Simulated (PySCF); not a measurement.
# C₃H₉AlS: core binding energies at several levels of theory, part 2 of 4

PySCF 2.14.0. Atoms count from 0.

**4. Core holes by ΔSCF: PBE0, X2C**

The job: settings as JSON, then the geometry in Å.

```
{"job": {"kind": "xps", "xc": "PBE0"}, "charge": 0, "multiplicity": 1}
C     -2.449855    -0.142275    -0.109564
C     -1.633722    -0.302221     1.156494
S     -0.046290    -1.188306     0.877603
Al     1.302166     0.451786     0.367299
C      3.147996     0.022168    -0.095667
H     -3.426010     0.318539     0.113558
H     -1.930176     0.501496    -0.836311
H     -2.629245    -1.114800    -0.591193
H     -1.431346     0.673397     1.623521
H     -2.173395    -0.908433     1.899441
H      0.679262     1.915764     0.431564
H      3.726228     0.911638    -0.391207
H      3.188820    -0.700713    -0.927271
H      3.667561    -0.447972     0.756275
```

With the program's defaults for keys left out, this is: delta-SCF UKS PBE0, pcX-2 on the ionised atom, pcseg-1 elsewhere, spin-free X2C.

What it wrote:

```text
ground state, core basis on atom 0 (C), 154 functions
  cycle   1  E = -761.32628799  |g| = 4.19e-01
  cycle   2  E = -761.31358975  |g| = 4.71e-01
  cycle   3  E = -761.37847416  |g| = 2.53e-02
  cycle   4  E = -761.37866372  |g| = 1.14e-02
  cycle   5  E = -761.37869894  |g| = 3.10e-03
  cycle   6  E = -761.37870285  |g| = 6.58e-04
  cycle   7  E = -761.37870161  |g| = 1.88e-04
  E(ground) = -761.37824992 Eh
hole in C 1s of atom 0
  cycle   1  E = -750.15969763  |g| = 1.51e+00
  cycle   2  E = -749.79795712  |g| = 1.59e+00
  cycle   3  E = -750.68107023  |g| = 2.61e-01
  cycle   4  E = -750.70630335  |g| = 9.68e-02
  cycle   5  E = -750.71155981  |g| = 2.47e-02
  cycle   6  E = -750.71187459  |g| = 4.98e-03
  cycle   7  E = -750.71189075  |g| = 2.01e-03
  cycle   8  E = -750.71189561  |g| = 8.57e-04
  cycle   9  E = -750.71189673  |g| = 3.32e-04
  E(ion) = -750.71138576 Eh   <S^2> = 0.7630   hole on atom = 1.000   binding energy = 290.260 eV
ground state, core basis on atom 1 (C), 154 functions
  cycle   1  E = -761.38041835  |g| = 5.86e-02
  cycle   2  E = -761.38039372  |g| = 1.81e-02
  cycle   3  E = -761.38038524  |g| = 1.88e-02
  cycle   4  E = -761.38047469  |g| = 1.33e-03
  cycle   5  E = -761.38047413  |g| = 1.75e-04
  E(ground) = -761.37992042 Eh
hole in C 1s of atom 1
  cycle   1  E = -750.12416347  |g| = 1.52e+00
  cycle   2  E = -749.32838029  |g| = 1.89e+00
  cycle   3  E = -750.64058529  |g| = 3.35e-01
  cycle   4  E = -750.68730658  |g| = 1.25e-01
  cycle   5  E = -750.69556596  |g| = 3.71e-02
  cycle   6  E = -750.69626572  |g| = 6.82e-03
  cycle   7  E = -750.69630180  |g| = 2.28e-03
  cycle   8  E = -750.69631061  |g| = 8.98e-04
  cycle   9  E = -750.69631148  |g| = 4.02e-04
  E(ion) = -750.69570300 Eh   <S^2> = 0.7675   hole on atom = 1.000   binding energy = 290.732 eV
ground state, core basis on atom 2 (S), 165 functions
  cycle   1  E = -761.51446047  |g| = 2.77e-01
  cycle   2  E = -761.51451730  |g| = 3.30e-02
  cycle   3  E = -761.51446695  |g| = 2.90e-02
  cycle   4  E = -761.51464380  |g| = 6.24e-03
  cycle   5  E = -761.51465430  |g| = 8.50e-04
  cycle   6  E = -761.51465525  |g| = 1.28e-04
  E(ground) = -761.51437472 Eh
hole in S 1s of atom 2
  cycle   1  E = -669.40259879  |g| = 5.13e+00
  cycle   2  E = -669.86783299  |g| = 2.05e+00
  cycle   3  E = -670.36902972  |g| = 7.17e-01
  cycle   4  E = -670.59431433  |g| = 2.28e-01
  cycle   5  E = -670.62064905  |g| = 6.50e-02
  cycle   6  E = -670.62275128  |g| = 1.31e-02
  cycle   7  E = -670.62283116  |g| = 4.13e-03
  cycle   8  E = -670.62283897  |g| = 6.16e-04
  cycle   9  E = -670.62283981  |g| = 2.77e-04
  E(ion) = -670.62246523 Eh   <S^2> = 0.7516   hole on atom = 1.000   binding energy = 2473.295 eV
hole in S 2p of atom 2
  cycle   1  E = -754.88663175  |g| = 1.52e+00
  cycle   2  E = -754.90659763  |g| = 1.16e+00
  cycle   3  E = -755.31072822  |g| = 1.79e-01
  cycle   4  E = -755.32647533  |g| = 8.10e-02
  cycle   5  E = -755.32973824  |g| = 2.45e-02
  cycle   6  E = -755.33005650  |g| = 3.09e-03
  cycle   7  E = -755.33006276  |g| = 1.19e-03
  cycle   8  E = -755.33006321  |g| = 4.26e-04
  E(ion) = -755.32962527 Eh   <S^2> = 0.7536   hole on atom = 1.001   binding energy = 168.296 eV
  2p3/2 = 167.802 eV   2p1/2 = 169.021 eV
ground state, core basis on atom 3 (Al), 165 functions
  cycle   1  E = -761.42187967  |g| = 1.77e-01
  cycle   2  E = -761.42191360  |g| = 2.20e-02
  cycle   3  E = -761.42189471  |g| = 1.96e-02
  cycle   4  E = -761.42199123  |g| = 3.52e-03
  cycle   5  E = -761.42199420  |g| = 3.28e-04
  E(ground) = -761.42187546 Eh
hole in Al 1s of atom 3
  cycle   1  E = -702.89261852  |g| = 4.02e+00
  cycle   2  E = -702.85453235  |g| = 2.01e+00
  cycle   3  E = -703.44838526  |g| = 7.91e-01
  cycle   4  E = -703.83364529  |g| = 3.46e-01
  cycle   5  E = -703.91722377  |g| = 7.68e-02
  cycle   6  E = -703.92072524  |g| = 3.21e-02
  cycle   7  E = -703.92134119  |g| = 6.60e-03
  cycle   8  E = -703.92136607  |g| = 1.77e-03
  cycle   9  E = -703.92136751  |g| = 7.01e-04
  cycle  10  E = -703.92136832  |g| = 2.95e-04
  E(ion) = -703.92124862 Eh   <S^2> = 0.7528   hole on atom = 1.000   binding energy = 1564.672 eV
hole in Al 2p of atom 3
  cycle   1  E = -758.19055832  |g| = 1.08e+00
  cycle   2  E = -757.98710653  |g| = 1.01e+00
  cycle   3  E = -758.36684159  |g| = 3.71e-01
  cycle   4  E = -758.47218824  |g| = 6.96e-02
  cycle   5  E = -758.47502004  |g| = 2.55e-02
  cycle   6  E = -758.47542573  |g| = 7.35e-03
  cycle   7  E = -758.47546549  |g| = 1.86e-03
  cycle   8  E = -758.47547157  |g| = 9.10e-04
  cycle   9  E = -758.47547698  |g| = 5.80e-04
  cycle  10  E = -758.47547777  |g| = 3.61e-04
  E(ion) = -758.47535209 Eh   <S^2> = 0.7625   hole on atom = 1.003   binding energy = 80.179 eV
  2p3/2 = 79.896 eV   2p1/2 = 80.348 eV
ground state, core basis on atom 4 (C), 154 functions
  cycle   1  E = -761.37908499  |g| = 5.79e-02
  cycle   2  E = -761.37908788  |g| = 1.21e-02
  cycle   3  E = -761.37908152  |g| = 1.30e-02
  cycle   4  E = -761.37913281  |g| = 9.29e-04
  cycle   5  E = -761.37913228  |g| = 1.12e-04
  E(ground) = -761.37871073 Eh
hole in C 1s of atom 4
  cycle   1  E = -750.18029106  |g| = 1.51e+00
  cycle   2  E = -749.88342907  |g| = 1.54e+00
  cycle   3  E = -750.72066138  |g| = 2.35e-01
  cycle   4  E = -750.74035306  |g| = 8.79e-02
  cycle   5  E = -750.74535674  |g| = 2.05e-02
  cycle   6  E = -750.74563797  |g| = 2.94e-03
  cycle   7  E = -750.74564608  |g| = 1.31e-03
  cycle   8  E = -750.74564868  |g| = 5.66e-04
  cycle   9  E = -750.74564827  |g| = 2.33e-04
  E(ion) = -750.74519944 Eh   <S^2> = 0.7628   hole on atom = 1.000   binding energy = 289.353 eV
```

Wall time 58 s (1 thread of Arm Neoverse V1, shared host); peak memory 0.73 GiB.

Binding energies by hole, beside the orbital energy of the ground state; the difference holds orbital relaxation and, for a density functional, its self-interaction error:

```tsv
hole	stands for	environment	ΔSCF (eV; 2p as the shell's mean)	−ε (eV)	⟨S²⟩
C1s on C0	C0	methyl carbon	290.26	278.3	0.763
C1s on C1	C1	sp3 CH2 bonded to S	290.73	279.3	0.767
S1s on S2	S2	sulfur bonded to C, Al	2473.29	2429.2	0.752
S2p on S2	S2	sulfur bonded to C, Al	168.21	160.9	0.754
Al1s on Al3	Al3	aluminium bonded to C, S, H	1564.67	1530.7	0.753
Al2p on Al3	Al3	aluminium bonded to C, S, H	80.05	73.5	0.762
C1s on C4	C4	methyl carbon bonded to Al	289.35	277.8	0.763
```

With the spin-orbit splitting: S2 2p3/2 167.80, 2p1/2 169.02 eV; Al3 2p3/2 79.90, 2p1/2 80.35 eV. The table gives each 2p level as the mean over the whole 2p shell (two parts 2p3/2, one part 2p1/2), which differs a little from the single hole in the log.

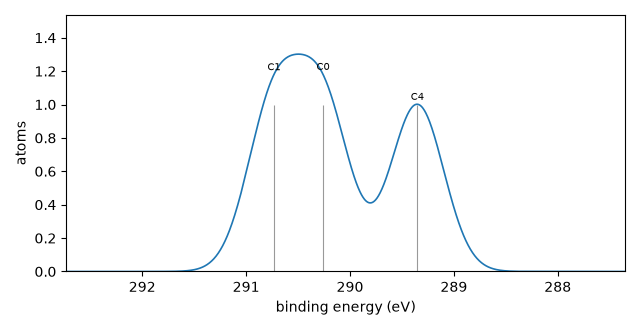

The C1s photoelectron lines, weighted by the number of atoms. Lines are broadened to a width of 0.60 eV (Gaussian).

**5. Core holes by ΔSCF: PBE, X2C**

Same as in step 4 but for these lines:

```diff
@@ -1,2 +1,2 @@
-{"job": {"kind": "xps", "xc": "PBE0"}, "charge": 0, "multiplicity": 1}
+{"job": {"kind": "xps", "xc": "PBE"}, "charge": 0, "multiplicity": 1}
 C     -2.449855    -0.142275    -0.109564
```

Method: delta-SCF UKS PBE, pcX-2 on the ionised atom, pcseg-1 elsewhere, spin-free X2C.

What it wrote:

```text
ground state, core basis on atom 0 (C), 154 functions
  cycle   1  E = -761.19711321  |g| = 5.99e-01
  cycle   2  E = -761.02428245  |g| = 9.55e-01
  cycle   3  E = -761.30040834  |g| = 8.37e-02
  cycle   4  E = -761.30273888  |g| = 4.18e-02
  cycle   5  E = -761.30328062  |g| = 1.12e-02
  cycle   6  E = -761.30332435  |g| = 2.87e-03
  cycle   7  E = -761.30332693  |g| = 7.34e-04
  cycle   8  E = -761.30332856  |g| = 2.51e-04
  E(ground) = -761.30271543 Eh
hole in C 1s of atom 0
  cycle   1  E = -750.09606087  |g| = 1.52e+00
  cycle   2  E = -748.17276573  |g| = 2.41e+00
  cycle   3  E = -750.51563442  |g| = 4.65e-01
  cycle   4  E = -750.54217982  |g| = 4.37e-01
  cycle   5  E = -750.64714539  |g| = 7.90e-02
  cycle   6  E = -750.64993968  |g| = 2.40e-02
  cycle   7  E = -750.65023322  |g| = 7.74e-03
  cycle   8  E = -750.65026571  |g| = 2.72e-03
  cycle   9  E = -750.65027008  |g| = 6.63e-04
  cycle  10  E = -750.65027230  |g| = 3.49e-04
  E(ion) = -750.64958277 Eh   <S^2> = 0.7606   hole on atom = 1.000   binding energy = 289.887 eV
ground state, core basis on atom 1 (C), 154 functions
  cycle   1  E = -761.30452791  |g| = 7.28e-02
  cycle   2  E = -761.30437158  |g| = 2.96e-02
  cycle   3  E = -761.30415887  |g| = 4.10e-02
  cycle   4  E = -761.30459792  |g| = 2.59e-03
  cycle   5  E = -761.30460018  |g| = 5.09e-04
  cycle   6  E = -761.30459953  |g| = 1.10e-04
  E(ground) = -761.30384466 Eh
hole in C 1s of atom 1
  cycle   1  E = -750.06178103  |g| = 1.53e+00
  cycle   2  E = -747.57191118  |g| = 2.56e+00
  cycle   3  E = -750.24594176  |g| = 7.44e-01
  cycle   4  E = -750.50838192  |g| = 4.37e-01
  cycle   5  E = -750.62650708  |g| = 1.28e-01
  cycle   6  E = -750.63394776  |g| = 4.14e-02
  cycle   7  E = -750.63500221  |g| = 1.16e-02
  cycle   8  E = -750.63507564  |g| = 3.11e-03
  cycle   9  E = -750.63508157  |g| = 6.47e-04
  cycle  10  E = -750.63508261  |g| = 3.03e-04
  E(ion) = -750.63425227 Eh   <S^2> = 0.7638   hole on atom = 1.000   binding energy = 290.334 eV
ground state, core basis on atom 2 (S), 165 functions
  cycle   1  E = -761.43986076  |g| = 3.54e-01
  cycle   2  E = -761.43987258  |g| = 4.78e-02
  cycle   3  E = -761.43957029  |g| = 5.02e-02
  cycle   4  E = -761.44007000  |g| = 1.50e-02
  cycle   5  E = -761.44013373  |g| = 2.83e-03
  cycle   6  E = -761.44013694  |g| = 3.81e-04
  E(ground) = -761.43972947 Eh
hole in S 1s of atom 2
  cycle   1  E = -669.36726295  |g| = 5.18e+00
  cycle   2  E = -668.24369208  |g| = 2.76e+00
  cycle   3  E = -662.94184850  |g| = 2.55e+00
  cycle   4  E = -670.50410411  |g| = 3.49e-01
  cycle   5  E = -670.57480599  |g| = 1.92e-01
  cycle   6  E = -670.59408877  |g| = 6.71e-02
  cycle   7  E = -670.59636243  |g| = 2.26e-02
  cycle   8  E = -670.59663388  |g| = 7.26e-03
  cycle   9  E = -670.59665770  |g| = 2.00e-03
  cycle  10  E = -670.59665942  |g| = 6.19e-04
  cycle  11  E = -670.59665969  |g| = 1.49e-04
  E(ion) = -670.59614782 Eh   <S^2> = 0.7512   hole on atom = 1.000   binding energy = 2471.980 eV
hole in S 2p of atom 2
  cycle   1  E = -754.82122947  |g| = 1.53e+00
  cycle   2  E = -753.76831792  |g| = 1.79e+00
  cycle   3  E = -755.01918533  |g| = 6.09e-01
  cycle   4  E = -755.24786808  |g| = 1.97e-01
  cycle   5  E = -755.25774815  |g| = 1.31e-01
  cycle   6  E = -755.26757077  |g| = 1.97e-02
  cycle   7  E = -755.26778054  |g| = 8.01e-03
  cycle   8  E = -755.26781403  |g| = 1.84e-03
  cycle   9  E = -755.26781614  |g| = 8.68e-04
  cycle  10  E = -755.26781754  |g| = 1.73e-04
  E(ion) = -755.26721740 Eh   <S^2> = 0.7520   hole on atom = 1.001   binding energy = 167.963 eV
  2p3/2 = 167.443 eV   2p1/2 = 168.676 eV
ground state, core basis on atom 3 (Al), 165 functions
  cycle   1  E = -761.34652745  |g| = 2.27e-01
  cycle   2  E = -761.34650293  |g| = 3.63e-02
  cycle   3  E = -761.34627627  |g| = 4.04e-02
  cycle   4  E = -761.34664033  |g| = 1.25e-02
  cycle   5  E = -761.34668394  |g| = 7.37e-04
  cycle   6  E = -761.34668371  |g| = 2.97e-04
  E(ground) = -761.34652519 Eh
hole in Al 1s of atom 3
  cycle   1  E = -702.84579920  |g| = 4.04e+00
  cycle   2  E = -701.91430667  |g| = 2.51e+00
  cycle   3  E = -701.06234926  |g| = 1.72e+00
  cycle   4  E = -703.52284378  |g| = 7.35e-01
  cycle   5  E = -703.83430328  |g| = 2.90e-01
  cycle   6  E = -703.87353268  |g| = 1.31e-01
  cycle   7  E = -703.88462896  |g| = 3.01e-02
  cycle   8  E = -703.88515541  |g| = 7.26e-03
  cycle   9  E = -703.88518199  |g| = 3.53e-03
  cycle  10  E = -703.88519003  |g| = 1.11e-03
  cycle  11  E = -703.88519027  |g| = 2.21e-04
  E(ion) = -703.88503078 Eh   <S^2> = 0.7523   hole on atom = 1.000   binding energy = 1563.607 eV
hole in Al 2p of atom 3
  cycle   1  E = -758.12177921  |g| = 1.08e+00
  cycle   2  E = -757.26879094  |g| = 1.43e+00
  cycle   3  E = -758.13985778  |g| = 5.65e-01
  cycle   4  E = -758.39967021  |g| = 1.34e-01
  cycle   5  E = -758.40791320  |g| = 7.18e-02
  cycle   6  E = -758.41082961  |g| = 2.97e-02
  cycle   7  E = -758.41144962  |g| = 6.87e-03
  cycle   8  E = -758.41147680  |g| = 2.73e-03
  cycle   9  E = -758.41148111  |g| = 8.95e-04
  cycle  10  E = -758.41148173  |g| = 3.06e-04
  E(ion) = -758.41131437 Eh   <S^2> = 0.7585   hole on atom = 1.003   binding energy = 79.871 eV
  2p3/2 = 79.561 eV   2p1/2 = 80.031 eV
ground state, core basis on atom 4 (C), 154 functions
  cycle   1  E = -761.30368588  |g| = 7.30e-02
  cycle   2  E = -761.30355612  |g| = 2.61e-02
  cycle   3  E = -761.30335612  |g| = 3.55e-02
  cycle   4  E = -761.30378804  |g| = 3.72e-03
  cycle   5  E = -761.30379260  |g| = 4.62e-04
  E(ground) = -761.30323502 Eh
hole in C 1s of atom 4
  cycle   1  E = -750.11592460  |g| = 1.52e+00
  cycle   2  E = -748.78911969  |g| = 2.11e+00
  cycle   3  E = -750.56325695  |g| = 4.33e-01
  cycle   4  E = -750.50902103  |g| = 4.78e-01
  cycle   5  E = -750.67677945  |g| = 9.52e-02
  cycle   6  E = -750.68288168  |g| = 3.66e-02
  cycle   7  E = -750.68363622  |g| = 1.38e-02
  cycle   8  E = -750.68373789  |g| = 4.33e-03
  cycle   9  E = -750.68375131  |g| = 7.20e-04
  cycle  10  E = -750.68375182  |g| = 3.35e-04
  E(ion) = -750.68317103 Eh   <S^2> = 0.7605   hole on atom = 1.000   binding energy = 288.987 eV
```

Wall time 30 s (1 thread of Arm Neoverse V1, shared host); peak memory 0.59 GiB.

The holes in one table. −ε is the ground-state orbital energy:

```tsv
hole	stands for	environment	ΔSCF (eV; 2p as the shell's mean)	−ε (eV)	⟨S²⟩
C1s on C0	C0	methyl carbon	289.89	269.1	0.761
C1s on C1	C1	sp3 CH2 bonded to S	290.33	270.1	0.764
S1s on S2	S2	sulfur bonded to C, Al	2471.98	2402.4	0.751
S2p on S2	S2	sulfur bonded to C, Al	167.85	154.2	0.752
Al1s on Al3	Al3	aluminium bonded to C, S, H	1563.61	1509.4	0.752
Al2p on Al3	Al3	aluminium bonded to C, S, H	79.72	68.7	0.758
C1s on C4	C4	methyl carbon bonded to Al	288.99	268.5	0.760
```

With the spin-orbit splitting: S2 2p3/2 167.44, 2p1/2 168.68 eV; Al3 2p3/2 79.56, 2p1/2 80.03 eV. The table gives each 2p level as the mean over the whole 2p shell (two parts 2p3/2, one part 2p1/2), which differs a little from the single hole in the log.

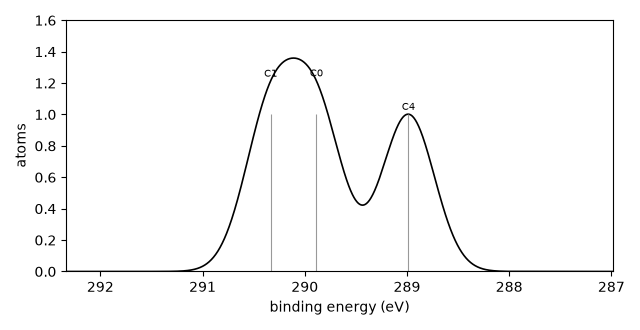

The C1s photoelectron lines, weighted by the number of atoms. Lines are broadened to a width of 0.60 eV (Gaussian).

**6. X-ray photoelectron lines: HF, X2C**

Same as in step 5 but for these lines:

```diff
@@ -1,2 +1,2 @@
-{"job": {"kind": "xps", "xc": "PBE"}, "charge": 0, "multiplicity": 1}
+{"job": {"kind": "xps", "xc": "HF"}, "charge": 0, "multiplicity": 1}
 C     -2.449855    -0.142275    -0.109564
```

Level: delta-SCF UKS HF, pcX-2 on the ionised atom, pcseg-1 elsewhere, spin-free X2C.

What it wrote:

```text
ground state, core basis on atom 0 (C), 154 functions
  cycle   1  E = -759.62328285  |g| = 4.03e-01
  cycle   2  E = -759.68089235  |g| = 1.72e-01
  cycle   3  E = -759.68945003  |g| = 5.16e-02
  cycle   4  E = -759.69062250  |g| = 8.85e-03
  cycle   5  E = -759.69065915  |g| = 2.72e-03
  cycle   6  E = -759.69066451  |g| = 8.22e-04
  cycle   7  E = -759.69066506  |g| = 2.35e-04
  E(ground) = -759.69066506 Eh
hole in C 1s of atom 0
  cycle   1  E = -748.45900386  |g| = 1.49e+00
  cycle   2  E = -748.82013849  |g| = 7.49e-01
  cycle   3  E = -749.00502174  |g| = 1.02e-01
  cycle   4  E = -749.00955338  |g| = 2.13e-02
  cycle   5  E = -749.01015473  |g| = 1.37e-02
  cycle   6  E = -749.01054183  |g| = 6.90e-03
  cycle   7  E = -749.01065588  |g| = 2.24e-03
  cycle   8  E = -749.01066585  |g| = 7.36e-04
  cycle   9  E = -749.01066686  |g| = 3.00e-04
  E(ion) = -749.01066686 Eh   <S^2> = 0.7863   hole on atom = 1.000   binding energy = 290.618 eV
ground state, core basis on atom 1 (C), 154 functions
  cycle   1  E = -759.69362623  |g| = 2.72e-02
  cycle   2  E = -759.69370900  |g| = 4.82e-03
  cycle   3  E = -759.69371414  |g| = 2.13e-03
  cycle   4  E = -759.69371535  |g| = 3.02e-04
  E(ground) = -759.69371535 Eh
hole in C 1s of atom 1
  cycle   1  E = -748.42505899  |g| = 1.50e+00
  cycle   2  E = -748.71939763  |g| = 8.89e-01
  cycle   3  E = -748.99046141  |g| = 1.29e-01
  cycle   4  E = -748.99851474  |g| = 2.65e-02
  cycle   5  E = -748.99941129  |g| = 1.62e-02
  cycle   6  E = -749.00007603  |g| = 8.91e-03
  cycle   7  E = -749.00035298  |g| = 3.65e-03
  cycle   8  E = -749.00039687  |g| = 1.65e-03
  cycle   9  E = -749.00040523  |g| = 8.40e-04
  cycle  10  E = -749.00040776  |g| = 4.09e-04
  E(ion) = -749.00040776 Eh   <S^2> = 0.8081   hole on atom = 1.000   binding energy = 290.980 eV
ground state, core basis on atom 2 (S), 165 functions
  cycle   1  E = -759.82675282  |g| = 9.87e-02
  cycle   2  E = -759.82695530  |g| = 1.01e-02
  cycle   3  E = -759.82696990  |g| = 3.82e-03
  cycle   4  E = -759.82697362  |g| = 1.05e-03
  cycle   5  E = -759.82697416  |g| = 3.38e-04
  E(ground) = -759.82697416 Eh
hole in S 1s of atom 2
  cycle   1  E = -667.61345578  |g| = 5.05e+00
  cycle   2  E = -668.65545876  |g| = 1.15e+00
  cycle   3  E = -668.80154425  |g| = 1.33e-01
  cycle   4  E = -668.80665880  |g| = 2.69e-02
  cycle   5  E = -668.80698184  |g| = 5.86e-03
  cycle   6  E = -668.80701418  |g| = 2.64e-03
  cycle   7  E = -668.80702410  |g| = 1.25e-03
  cycle   8  E = -668.80702790  |g| = 5.92e-04
  cycle   9  E = -668.80702887  |g| = 2.83e-04
  E(ion) = -668.80702887 Eh   <S^2> = 0.7540   hole on atom = 1.000   binding energy = 2476.779 eV
hole in S 2p of atom 2
  cycle   1  E = -753.21843658  |g| = 1.49e+00
  cycle   2  E = -753.58910997  |g| = 5.56e-01
  cycle   3  E = -753.65276006  |g| = 3.43e-02
  cycle   4  E = -753.65362800  |g| = 1.56e-02
  cycle   5  E = -753.65384736  |g| = 7.62e-03
  cycle   6  E = -753.65395578  |g| = 4.26e-03
  cycle   7  E = -753.65400280  |g| = 2.03e-03
  cycle   8  E = -753.65401559  |g| = 7.49e-04
  cycle   9  E = -753.65401706  |g| = 2.84e-04
  E(ion) = -753.65401706 Eh   <S^2> = 0.7660   hole on atom = 1.001   binding energy = 167.975 eV
  2p3/2 = 167.566 eV   2p1/2 = 168.750 eV
ground state, core basis on atom 3 (Al), 165 functions
  cycle   1  E = -759.73614708  |g| = 6.35e-02
  cycle   2  E = -759.73634058  |g| = 6.33e-03
  cycle   3  E = -759.73635130  |g| = 1.96e-03
  cycle   4  E = -759.73635286  |g| = 6.49e-04
  cycle   5  E = -759.73635316  |g| = 2.02e-04
  E(ground) = -759.73635316 Eh
hole in Al 1s of atom 3
  cycle   1  E = -701.14257197  |g| = 3.96e+00
  cycle   2  E = -702.03132859  |g| = 9.86e-01
  cycle   3  E = -702.13537561  |g| = 1.06e-01
  cycle   4  E = -702.14016135  |g| = 3.60e-02
  cycle   5  E = -702.14104460  |g| = 6.57e-03
  cycle   6  E = -702.14110772  |g| = 2.65e-03
  cycle   7  E = -702.14112361  |g| = 1.56e-03
  cycle   8  E = -702.14113228  |g| = 8.54e-04
  cycle   9  E = -702.14113583  |g| = 5.28e-04
  cycle  10  E = -702.14113747  |g| = 3.39e-04
  E(ion) = -702.14113747 Eh   <S^2> = 0.7554   hole on atom = 1.000   binding energy = 1567.246 eV
hole in Al 2p of atom 3
  cycle   1  E = -756.53325072  |g| = 1.06e+00
  cycle   2  E = -756.77587198  |g| = 3.59e-01
  cycle   3  E = -756.80605573  |g| = 4.52e-02
  cycle   4  E = -756.80733617  |g| = 1.80e-02
  cycle   5  E = -756.80762567  |g| = 5.39e-03
  cycle   6  E = -756.80770877  |g| = 3.38e-03
  cycle   7  E = -756.80775314  |g| = 2.46e-03
  cycle   8  E = -756.80779546  |g| = 1.47e-03
  cycle   9  E = -756.80781460  |g| = 7.25e-04
  cycle  10  E = -756.80781843  |g| = 2.88e-04
  E(ion) = -756.80781843 Eh   <S^2> = 0.7698   hole on atom = 1.003   binding energy = 79.689 eV
  2p3/2 = 79.513 eV   2p1/2 = 79.914 eV
ground state, core basis on atom 4 (C), 154 functions
  cycle   1  E = -759.69059522  |g| = 2.42e-02
  cycle   2  E = -759.69065991  |g| = 3.12e-03
  cycle   3  E = -759.69066370  |g| = 1.07e-03
  cycle   4  E = -759.69066414  |g| = 3.20e-04
  E(ground) = -759.69066414 Eh
hole in C 1s of atom 4
  cycle   1  E = -748.48513193  |g| = 1.49e+00
  cycle   2  E = -748.85289686  |g| = 7.59e-01
  cycle   3  E = -749.04200818  |g| = 9.47e-02
  cycle   4  E = -749.04590965  |g| = 2.00e-02
  cycle   5  E = -749.04648517  |g| = 1.23e-02
  cycle   6  E = -749.04678187  |g| = 6.09e-03
  cycle   7  E = -749.04686365  |g| = 2.04e-03
  cycle   8  E = -749.04687238  |g| = 5.97e-04
  cycle   9  E = -749.04687288  |g| = 2.18e-04
  E(ion) = -749.04687288 Eh   <S^2> = 0.7839   hole on atom = 1.000   binding energy = 289.632 eV
```

Run time: 36 s. Hardware: 1 thread of Arm Neoverse V1, shared host; peak memory 0.63 GiB.

Binding energies by hole, beside the orbital energy of the ground state; the difference holds orbital relaxation and, for a density functional, its self-interaction error:

```tsv
hole	stands for	environment	ΔSCF (eV; 2p as the shell's mean)	−ε (eV)	⟨S²⟩
C1s on C0	C0	methyl carbon	290.62	305.6	0.786
C1s on C1	C1	sp3 CH2 bonded to S	290.98	306.6	0.808
S1s on S2	S2	sulfur bonded to C, Al	2476.78	2509.3	0.754
S2p on S2	S2	sulfur bonded to C, Al	167.96	179.8	0.766
Al1s on Al3	Al3	aluminium bonded to C, S, H	1567.25	1594.4	0.755
Al2p on Al3	Al3	aluminium bonded to C, S, H	79.65	87.1	0.770
C1s on C4	C4	methyl carbon bonded to Al	289.63	304.9	0.784
```

With the spin-orbit splitting: S2 2p3/2 167.57, 2p1/2 168.75 eV; Al3 2p3/2 79.51, 2p1/2 79.91 eV. The table gives each 2p level as the mean over the whole 2p shell (two parts 2p3/2, one part 2p1/2), which differs a little from the single hole in the log.

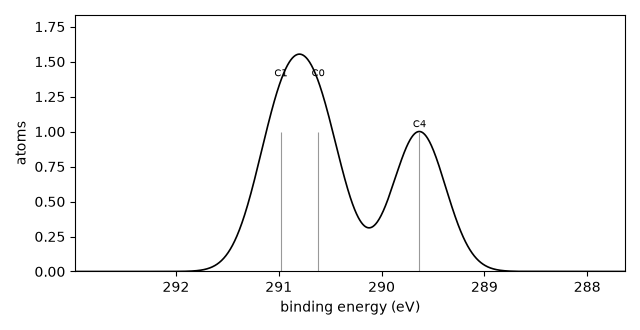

The C1s photoelectron lines, weighted by the number of atoms. Lines are broadened to a width of 0.60 eV (Gaussian).

(Continued in part 3 of 4.)
